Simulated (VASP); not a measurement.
# A VASP study of Ga (rev-vdW-DF2): structure first, properties next, part 2 of 4

What structure does Ga take at this level, and what are its properties? The start is a cell from a database of measured crystal structures.

VASP 6.6.1; rev-vdW-DF2; plane waves and PAW (Ga_d).

Still holding for the runs below: The k-mesh is coarse for a metal.

So far. Step 2 (Full relaxation (rev-vdW-DF2)): It ends with a largest force of 0.003 eV/Å and a pressure of 0.03 GPa. The volume lies +1.0 % from that of the database's start. The relaxed cell has a, b, c = 4.578, 7.596, 4.525 Å (conventional setting).

### 3. Second relaxation

The basis stayed that of the start cell while the cell moved. A rerun from the cell reached resets it; the error of the finite cutoff stays.

INCAR

```
SYSTEM = Ga
PREC = Accurate
ENCUT = 400
EDIFF = 1E-06
NELM = 100
ISMEAR = 1
SIGMA = 0.2
LREAL = .FALSE.
ALGO = Normal
GGA = MK
AGGAC = 0
LUSE_VDW = .TRUE.
PARAM1 = 0.1234
PARAM2 = 0.711357
ZAB_VDW = -1.8867
LASPH = .TRUE.
NBANDS = 32
LORBIT = 11
LWAVE = .FALSE.
LCHARG = .FALSE.
KPAR = 4
IBRION = 2
NSW = 60
ISIF = 3
EDIFFG = -0.01
```

POSCAR

```
Ga
1.0
    2.2888697001     -3.7978809399      0.0000000000
    2.2888697001      3.7978809399      0.0000000000
    0.0000000000      0.0000000000      4.5248905122
Ga
4
Direct
    0.8428968956      0.1571031044      0.9119289388
    0.3428968956      0.6571031044      0.5880710612
    0.1571031044      0.8428968956      0.0880710612
    0.6571031044      0.3428968956      0.4119289388
```

KPOINTS

```
Automatic mesh
0
Gamma
5 5 4
0 0 0
```

The projector-augmented-wave data sets are Ga_d (PBE family, release 64).

Run with:

```
mpirun -np 4 vasp_std
```

What it wrote:

```text
[banner, memory and clock lines left out]
running    4 mpi-ranks, on    1 nodes
 distrk:  each k-point on    1 cores,    4 groups
 distr:  one band on    1 cores,    1 groups

 POSCAR found type information on POSCAR Ga
 POSCAR found :  1 types and       4 ions
 [... a notice as in an earlier step ...]

 [... a notice as in an earlier step ...]

 LDA part: xc-table for (Slater+PW92), standard interpolation
 POSCAR, INCAR and KPOINTS ok, starting setup
 FFT: planning ... GRIDC
 FFT: planning ... GRID_SOFT
 FFT: planning ... GRID
 WAVECAR not read
 entering main loop
       N       E                     dE             d eps       ncg     rms          rms(c)
DAV:   1     0.341518856277E+03    0.34152E+03   -0.22406E+04  1752   0.265E+03
DAV:   2     0.372739202542E+02   -0.30424E+03   -0.29905E+03  1800   0.505E+02
DAV:   3     0.121154997164E+01   -0.36062E+02   -0.35788E+02  1976   0.139E+02
DAV:   4     0.220104979337E+00   -0.99144E+00   -0.98603E+00  1960   0.275E+01
DAV:   5     0.199399206700E+00   -0.20706E-01   -0.20704E-01  2040   0.397E+00    0.240E+00
DAV:   6     0.283381661719E+00    0.83982E-01   -0.20117E-01  2096   0.616E+00    0.130E+00
DAV:   7     0.300075767855E+00    0.16694E-01   -0.56969E-02  2368   0.261E+00    0.304E-01
DAV:   8     0.300904309783E+00    0.82854E-03   -0.13620E-02  1936   0.129E+00    0.454E-02
DAV:   9     0.300757847681E+00   -0.14646E-03   -0.89991E-04  1976   0.329E-01    0.249E-02
DAV:  10     0.300748110518E+00   -0.97372E-05   -0.19478E-04  1992   0.158E-01    0.512E-03
DAV:  11     0.300747540305E+00   -0.57021E-06   -0.32890E-05  2024   0.707E-02    0.436E-03
DAV:  12     0.300747748755E+00    0.20845E-06   -0.67602E-06  2000   0.295E-02
   1 F= 0.30074775E+00 E0= 0.30131770E+00  d E =0.300748E+00
 curvature:   0.00 expect dE= 0.000E+00 dE for cont linesearch  0.000E+00
 trial: gam= 0.00000 g(F)=  0.255E-05 g(S)=  0.292E-04 ort = 0.000E+00 (trialstep = 0.100E+01)
 search vector abs. value=  0.318E-04
 bond charge predicted
       N       E                     dE             d eps       ncg     rms          rms(c)
DAV:   1     0.300327237430E+00   -0.42030E-03   -0.57725E-03  2136   0.893E-01    0.117E-01
DAV:   2     0.300606186511E+00    0.27895E-03   -0.82846E-04  2120   0.391E-01    0.552E-02
DAV:   3     0.300689804821E+00    0.83618E-04   -0.95029E-05  2208   0.124E-01    0.129E-02
DAV:   4     0.300696697388E+00    0.68926E-05   -0.29360E-05  1840   0.500E-02    0.237E-03
DAV:   5     0.300696535593E+00   -0.16180E-06   -0.30249E-06  1576   0.188E-02
   2 F= 0.30069654E+00 E0= 0.30123639E+00  d E =-.512132E-04
[...]
3 F= 0.30073639E+00 E0= 0.30129354E+00  d E =-.113630E-04
 curvature:  -0.21 expect dE=-0.222E-04 dE for cont linesearch -0.175E-04
 ZBRENT: interpolating
 opt :   0.7301  next Energy=     0.300691 (dE=-0.572E-04)
 bond charge predicted
       N       E                     dE             d eps       ncg     rms          rms(c)
DAV:   1     0.300694142388E+00   -0.42262E-04   -0.55127E-04  2144   0.275E-01    0.365E-02
DAV:   2     0.300721492044E+00    0.27350E-04   -0.81723E-05  2120   0.123E-01    0.172E-02
DAV:   3     0.300729712433E+00    0.82204E-05   -0.91290E-06  2144   0.387E-02    0.407E-03
DAV:   4     0.300730488954E+00    0.77652E-06   -0.26526E-06  1288   0.154E-02
   4 F= 0.30073049E+00 E0= 0.30127807E+00  d E =-.172598E-04
 curvature:  -0.07 expect dE=-0.454E-06 dE for cont linesearch -0.366E-06
 trial: gam=-0.20144 g(F)=  0.719E-06 g(S)=  0.563E-05 ort = 0.128E-04 (trialstep = 0.946E+00)
 search vector abs. value=  0.250E-05
 reached required accuracy - stopping structural energy minimisation
```

The job ended after 2 min (4 MPI ranks of Intel Xeon Platinum 8259CL at 2.50GHz (Skylake/Cascade Lake), shared host; peak memory 1.5 GiB).

Parts of OUTCAR (step 3):

```text
  LATTYP: Found a base centered orthorhombic cell.
 ALAT       =     4.5777394002
 B/A-ratio  =     1.6592822823
 C/A-ratio  =     0.9884552432

 Found     27 irreducible k-points:

   ENCUT  =  400.0 eV  29.40 Ry    5.42 a.u.   7.23  7.23  7.38*2*pi/ulx,y,z

   NELECT =      52.0000    total number of electrons

 E-fermi :   4.8144

 k-point     1 :       0.0000    0.0000    0.0000
  band No.  band energies     occupation
    ...
     22       0.6135      2.00000
     23       1.1605      2.00000
     24       2.8289      2.00000
     25       3.0926      2.00000
     26       4.3337      2.00353
     27       5.6944     -0.00000
     28       5.9172     -0.00000
     29       5.9951     -0.00000
     30       9.7676      0.00000
     31      10.2657      0.00000
    ...

 k-point     2 :       0.2000   -0.0000    0.0000
  band No.  band energies     occupation
    ...
     22      -0.2166      2.00000
     23       1.0470      2.00000
     24       1.3684      2.00000
     25       3.5380      2.00000
     26       4.0181      2.00000
     27       5.8685     -0.00000
     28       7.2480     -0.00000
     29       7.9633     -0.00000
     30       8.2722     -0.00000
     31       9.1030      0.00000
    ...

Total vdW correction in eV:      9.8344125

  Total        0.0206101     -0.0043293     -0.0048619      0.0000000      0.0000000      0.0000000
  in kB        0.4195263     -0.0881250     -0.0989653      0.0000000      0.0000000      0.0000000
  external PRESSURE =       0.0774787 kB  Pullay stress =       0.0000000 kB

  energy-cutoff  :      400.00
  volume of cell :       78.71
      direct lattice vectors                 reciprocal lattice vectors
     2.289847769 -3.798085655 -0.000000000     0.218355127 -0.131645267 -0.000000000
     2.289847769  3.798085655  0.000000000     0.218355127  0.131645267  0.000000000
     0.000000000 -0.000000000  4.525116377     0.000000000 -0.000000000  0.220988792

 POSITION                                       TOTAL-FORCE (eV/Angst)
 -----------------------------------------------------------------------------------
      2.28985     -2.60458      4.12658         0.000000      0.001911     -0.000274
      2.28985      1.19351      2.66110         0.000000      0.001911      0.000274
      2.28985      2.60458      0.39854         0.000000     -0.001911      0.000274
      2.28985     -1.19351      1.86402         0.000000     -0.001911     -0.000274
 -----------------------------------------------------------------------------------
    total drift:                                0.000000     -0.000000      0.000000

  FREE ENERGIE OF THE ION-ELECTRON SYSTEM (eV)
  ---------------------------------------------------
  free  energy   TOTEN  =         0.3007304890 eV

  energy  without entropy=        0.3023732305  energy(sigma->0) =        0.30127807

Total vdW correction in eV:      9.8344091

 total charge
# of ion       s       p       d       tot
------------------------------------------
    1        0.970   0.704   9.957  11.631
    2        0.970   0.704   9.957  11.631
    3        0.970   0.704   9.957  11.631
    4        0.970   0.704   9.957  11.631
--------------------------------------------------
tot          3.880   2.815  39.828  46.523

[... 6 parts as in an earlier step ...]

[... 6 further parts left out ...]
```

Little changed from the start: no atom moved by 0.005 Å and no cell edge by 0.1 %.

Numbers from this step:

* free energy (TOTEN): 0.3007 eV
* energy at zero smearing: 0.3013 eV
* Fermi energy: 4.814 eV
* pressure: 0.007748 GPa
* SCF cycles over all ionic steps: 26

It ends with a largest force of 0.002 eV/Å and a pressure of 0.01 GPa. The volume moved by only 0.05 %, so the volume is settled.

### 4. Density, ELF and potential (rev-vdW-DF2)

A single point on the relaxed cell gives a clean self-consistent state, with density, ELF and potential written out.

Changes to INCAR since step 3:

```diff
@@ -19,7 +19,5 @@
 LWAVE = .FALSE.
-LCHARG = .FALSE.
-KPAR = 4
-IBRION = 2
-NSW = 60
-ISIF = 3
-EDIFFG = -0.01
+LCHARG = .TRUE.
+ISIF = 2
+LELF = .TRUE.
+LVHAR = .TRUE.
```

POSCAR

```
Ga
1.0
    2.2898477691     -3.7980856546      0.0000000000
    2.2898477691      3.7980856546      0.0000000000
    0.0000000000      0.0000000000      4.5251163768
Ga
4
Direct
    0.8428800631      0.1571199369      0.9119278231
    0.3428800631      0.6571199369      0.5880721769
    0.1571199369      0.8428800631      0.0880721769
    0.6571199369      0.3428800631      0.4119278231
```

KPOINTS is that of step 3.

Run with:

```
mpirun -np 4 vasp_std
```

What it wrote:

```text
[banner, memory and clock lines left out]
running    4 mpi-ranks, on    1 nodes
 distrk:  each k-point on    4 cores,    1 groups
 distr:  one band on    1 cores,    4 groups

 POSCAR found type information on POSCAR Ga
 POSCAR found :  1 types and       4 ions
 [... a notice as in an earlier step ...]

 [... a notice as in an earlier step ...]

 LDA part: xc-table for (Slater+PW92), standard interpolation
 POSCAR, INCAR and KPOINTS ok, starting setup
 FFT: planning ... GRIDC
 FFT: planning ... GRID_SOFT
 FFT: planning ... GRID
 WAVECAR not read
 entering main loop
       N       E                     dE             d eps       ncg     rms          rms(c)
DAV:   1     0.341761245043E+03    0.34176E+03   -0.22675E+04  1776   0.263E+03
DAV:   2     0.382238219340E+02   -0.30354E+03   -0.29807E+03  1808   0.509E+02
DAV:   3     0.121612563667E+01   -0.37008E+02   -0.36810E+02  1976   0.140E+02
DAV:   4     0.220938845534E+00   -0.99519E+00   -0.99445E+00  1912   0.277E+01
DAV:   5     0.199275349820E+00   -0.21663E-01   -0.21659E-01  2144   0.405E+00    0.240E+00
DAV:   6     0.283205593136E+00    0.83930E-01   -0.19942E-01  2072   0.614E+00    0.130E+00
DAV:   7     0.299931067439E+00    0.16725E-01   -0.56551E-02  2440   0.262E+00    0.303E-01
DAV:   8     0.300778711562E+00    0.84764E-03   -0.13496E-02  1880   0.129E+00    0.454E-02
DAV:   9     0.300631720153E+00   -0.14699E-03   -0.91821E-04  1960   0.332E-01    0.249E-02
DAV:  10     0.300622394321E+00   -0.93258E-05   -0.19432E-04  2040   0.157E-01    0.505E-03
DAV:  11     0.300621704135E+00   -0.69019E-06   -0.32671E-05  1992   0.703E-02    0.454E-03
DAV:  12     0.300621988834E+00    0.28470E-06   -0.69877E-06  1944   0.304E-02
   1 F= 0.30062199E+00 E0= 0.30117001E+00  d E =-.164407E-02
```

Elapsed: 21 s, on 4 MPI ranks; peak memory 0.89 GiB; 78 s of CPU time.

From OUTCAR (step 4):

```text
  LATTYP: Found a base centered orthorhombic cell.
 ALAT       =     4.5796955382
 B/A-ratio  =     1.6586629495
 C/A-ratio  =     0.9880823603

 Found     27 irreducible k-points:

   NELECT =      52.0000    total number of electrons

 E-fermi :   4.8144

 k-point     1 :       0.0000    0.0000    0.0000
  band No.  band energies     occupation
    ...
     22       0.6135      2.00000
     23       1.1606      2.00000
     24       2.8290      2.00000
     25       3.0927      2.00000
     26       4.3337      2.00352
     27       5.6943     -0.00000
     28       5.9172     -0.00000
     29       5.9951     -0.00000
     30       9.7677      0.00000
     31      10.2658      0.00000
    ...

 k-point     2 :       0.2000   -0.0000    0.0000
  band No.  band energies     occupation
    ...
     22      -0.2165      2.00000
     23       1.0470      2.00000
     24       1.3685      2.00000
     25       3.5380      2.00000
     26       4.0181      2.00000
     27       5.8686     -0.00000
     28       7.2480     -0.00000
     29       7.9633     -0.00000
     30       8.2722     -0.00000
     31       9.1030      0.00000
    ...

Total vdW correction in eV:      9.8344062

  Total        0.0257735     -0.0016206      0.0008356      0.0000000     -0.0000000      0.0000000
  in kB        0.5246299     -0.0329885      0.0170081      0.0000000     -0.0000000      0.0000000
  external PRESSURE =       0.1695498 kB  Pullay stress =       0.0000000 kB

  energy-cutoff  :      400.00
  volume of cell :       78.71
      direct lattice vectors                 reciprocal lattice vectors
     2.289847769 -3.798085655  0.000000000     0.218355127 -0.131645267  0.000000000
     2.289847769  3.798085655  0.000000000     0.218355127  0.131645267  0.000000000
     0.000000000  0.000000000  4.525116377     0.000000000  0.000000000  0.220988792

 POSITION                                       TOTAL-FORCE (eV/Angst)
 -----------------------------------------------------------------------------------
      2.28985     -2.60458      4.12658         0.000000      0.003210     -0.000318
      2.28985      1.19351      2.66110         0.000000      0.003210      0.000318
      2.28985      2.60458      0.39854         0.000000     -0.003210      0.000318
      2.28985     -1.19351      1.86402         0.000000     -0.003210     -0.000318
 -----------------------------------------------------------------------------------
    total drift:                                0.000000      0.000000      0.000000

  FREE ENERGIE OF THE ION-ELECTRON SYSTEM (eV)
  ---------------------------------------------------
  free  energy   TOTEN  =         0.3006219888 eV

  energy  without entropy=        0.3022660547  energy(sigma->0) =        0.30117001

Total vdW correction in eV:      9.8344096

[... 7 parts as in an earlier step ...]

[... 6 further parts left out ...]
```

Numbers from this step:

```yaml
scf_cycles: 12
free_energy_toten: 0.3006 eV
energy_at_zero_smearing: 0.3012 eV
pressure: 0.01695 GPa
```

Valence electrons inside each PAW sphere by angular momentum. Sphere charges, by row:

| atom | s (e) | p (e) | d (e) | tot (e) |
| --- | --- | --- | --- | --- |
| Ga1 | 0.97 | 0.704 | 9.957 | 11.63 |
| Ga2 | 0.97 | 0.704 | 9.957 | 11.63 |
| Ga3 | 0.97 | 0.704 | 9.957 | 11.63 |
| Ga4 | 0.97 | 0.704 | 9.957 | 11.63 |

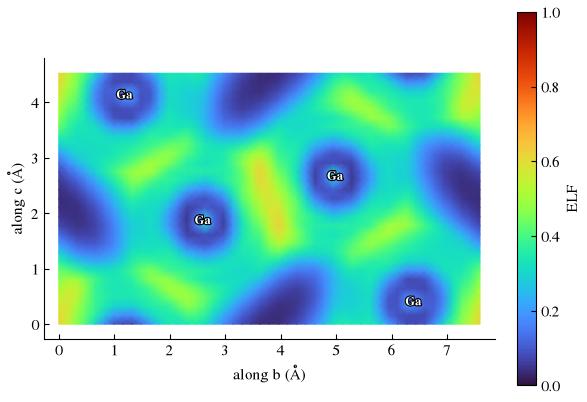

ELF in the bc plane of the conventional cell at fractional x = 0.000, with atoms of Ga within 0.2 Å of it. It is the smooth field of the valence electrons, not physical close to the nuclei.

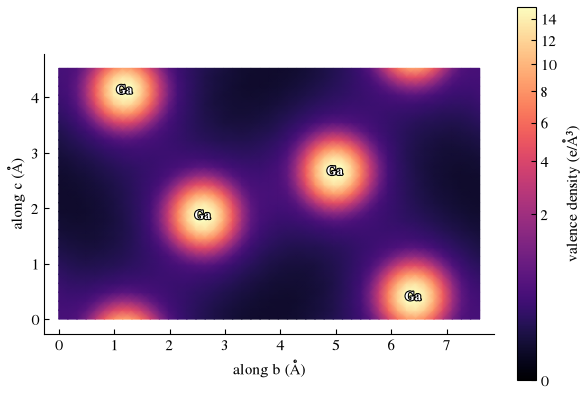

Valence density in the bc plane of the conventional cell at fractional x = 0.000, with atoms of Ga within 0.2 Å of it. It is the smooth field of the valence electrons, not physical close to the nuclei. The colour scale is stretched toward low values.

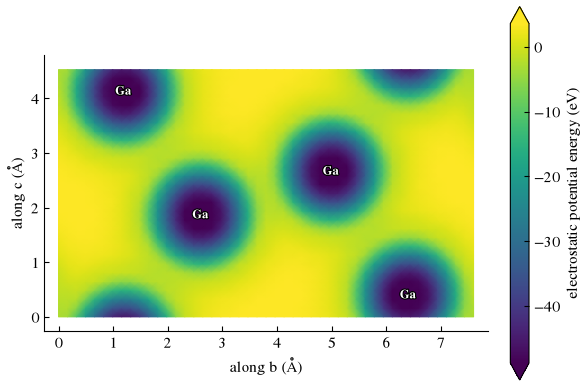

Electrostatic potential energy in the bc plane of the conventional cell at fractional x = 0.000, with atoms of Ga within 0.2 Å of it. With pseudopotentials it is smooth inside the atoms' cores, unlike the true potential.

In this run the pressure is 0.02 GPa, small enough to go on.

[end of part 2 of 4]

[Lines on the potential files, build, host, timing and source positions are cut from VASP's logs without a mark.]

[Logs are printed without paths, hosts, clocks, repeated set-up lines and the standing remarks that a program may print on its own settings, such as how far it seeks lower states.]

[Hosts, paths, dates, database ids (printed as entryN), source tags and the programs' standing remarks are cut or masked in the printed files.]

[A measured line is paired with the nearest computed mode of its activity, which favours agreement.]

[In band tables of VASP the shares of atoms and orbitals are scaled to a sum of 1 inside the atoms' spheres.]
